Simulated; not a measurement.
# SnH2IF (SMILES [F][SnH2][I]) at PBE-QIDH/def2-SVP (core potential)

What is the vertical singlet–triplet gap of SnH2IF at PBE-QIDH/def2-SVP (core potential)? 

The results are computed with an electronic-structure code.

72 further runs of the same task are left out: 3 that didn't finish, 69 set aside as unsound or not needed. Runs told in other sessions of the task aren't counted.

### Step 1. The system as given

SnH2IF: 5 atoms, total charge 0, spin state singlet. As SMILES, `[F][SnH2][I]`. Geometry: relaxed at PBE0-D4/def2-TZVP.

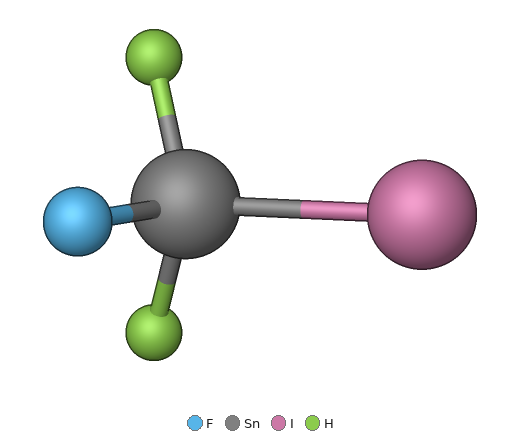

The structure, seen from a chosen angle (fluorine blue, tin grey, iodine pink, hydrogen green).

### Step 2. The energy at PBE-QIDH/def2-SVP (core potential)

Input file run.yaml:

```yaml
crystal:
  periodic: [false, false, false]
  atoms:
    - {symbol: F, position_ang: [-0.963700, 0.032500, 1.587200]}
    - {symbol: Sn, position_ang: [-0.104500, 0.137500, -0.123900]}
    - {symbol: I, position_ang: [1.905600, -1.598700, -0.028800]}
    - {symbol: H, position_ang: [-1.274300, -0.369700, -1.244300]}
    - {symbol: H, position_ang: [0.486900, 1.724800, -0.231400]}
basis:
  gaussian: {orbitals: def2-SVP}
total_charge: 0
hamiltonian: {xc: {name: PBE-QIDH}}
correlation: {frozen_orbitals: {F: 1, H: 0, I: 4, Sn: 4}}
accuracy: high
output: {orbitals: {seedname: orbitals}}
```

On the command line:

```console
$ dft run run.yaml --threads 1 --pin off --max-ram 2610MiB --events-out events.jsonl --progress --plain --runs-dir runs
```

Standard output:

```text
Warning: RAYON_NUM_THREADS=1 ignored (pool sized by the plan → 1); use --threads N
Functional definition: PBE-QIDH
  name "PBE-QIDH"
  parameter a = 3^(-1/3)
  parameter c = 1/3
  exchange = (1 - a)*pbe_x + a*exact_x
  correlation = (1 - c)*pbe_c + c*(mp2_os + mp2_ss)
1801 factors; integrals over basis functions are off by at most 4.6e-9 eV
mean field evaluation 1: about -16656.1771 eV, gradient 3.2e1 eV
mean field evaluation 2: about -16656.2512 eV, gradient 3.2e1 eV
mean field evaluation 4: about -16658.2468 eV, gradient 1.4e0 eV
mean field evaluation 8: about -16658.2614 eV, gradient 2.5e-2 eV
mean field evaluation 16: about -16658.2614 eV, gradient 2.1e-5 eV
mean field -16658.26144324 eV, -612.1798166639 hartree, gradient 1.4e-8 eV, S^2 0.000000; 0 other end points of the search recorded, 0 dependent functions left out
9 core orbitals not correlated: weight in the atoms' cores, before any rotation towards them, 1.000 or more for the frozen orbitals, at most 0.000 for the correlated occupied ones
reference -16658.26144423 eV, -612.1798167005 hartree; 20, 20 occupied and 47, 47 virtual orbitals, 1801 factors
second order -12.85744828 eV of doubles, -0.00000000 eV of singles
Total energy: -16662.54726033 eV, -612.3373175369 hartree
```

Run time: 12 s. Hardware: 1 thread of Arm Neoverse V1, shared host; peak memory 0.27 GiB.

### Step 3. The triplet at the same level

Input file job.yaml:

```yaml
crystal:
  periodic: [false, false, false]
  atoms:
    - {symbol: F, position_ang: [-0.963700, 0.032500, 1.587200]}
    - {symbol: Sn, position_ang: [-0.104500, 0.137500, -0.123900]}
    - {symbol: I, position_ang: [1.905600, -1.598700, -0.028800]}
    - {symbol: H, position_ang: [-1.274300, -0.369700, -1.244300]}
    - {symbol: H, position_ang: [0.486900, 1.724800, -0.231400]}
basis:
  gaussian: {orbitals: def2-SVP}
magnetization: {spin_polarized: true, initial_magnetization: 2}
hamiltonian: {xc: {name: PBE-QIDH}}
correlation: {frozen_orbitals: {F: 1, H: 0, I: 4, Sn: 4}}
accuracy: high
output: {orbitals: {seedname: orbitals}}
```

On the command line:

```console
$ dft run job.yaml --threads 1 --pin off --max-ram 2610MiB --events-out events.jsonl --progress --plain --runs-dir runs
```

Standard output, shortened:

```text
Warning: RAYON_NUM_THREADS=1 ignored (pool sized by the plan → 1); use --threads N
[... 2 set-up lines as earlier in the session ...]
[...]
1801 factors; integrals over basis functions are off by at most 4.6e-9 eV
[...]
mean field -16653.31581407 eV, -611.9980681441 hartree, gradient 2.6e-8 eV, S^2 2.009362; 6 other end points of the search recorded, 0 dependent functions left out
9 core orbitals not correlated: weight in the atoms' cores, before any rotation towards them, 1.000 or more for the frozen orbitals, at most 0.000 for the correlated occupied ones
reference -16653.31581515 eV, -611.9980681837 hartree; 21, 19 occupied and 46, 48 virtual orbitals, 1801 factors
second order -12.47619866 eV of doubles, -0.00000000 eV of singles
Total energy: -16657.47454803 eV, -612.1508987985 hartree
```

Run time: 36 s. Hardware: 1 thread of Arm Neoverse V1, shared host; peak memory 0.43 GiB.

### Step 4. Summary of results

Level: PBE-QIDH/def2-SVP (core potential), 9 core orbitals frozen.

| quantity | value |
| --- | --- |
| singlet: total energy | -612.33732 Eh |
| singlet: HOMO energy (SCF part's orbitals) | -9.66 eV |
| singlet: LUMO energy (SCF part's orbitals) | 0.23 eV |
| singlet: HOMO–LUMO gap (SCF part's orbitals) | 9.90 eV |
| triplet: total energy | -612.15090 Eh |
| triplet: HOMO energy (SCF part's orbitals) (highest over α and β) | -4.58 eV |
| triplet: LUMO energy (SCF part's orbitals) (lowest over α and β) | -4.56 eV |
| triplet: ⟨S²⟩ | 2.009 |
| vertical energy of the triplet above the singlet | 5.073 eV |

At this shape the triplet lies 5.07 eV (489 kJ/mol) above the singlet.
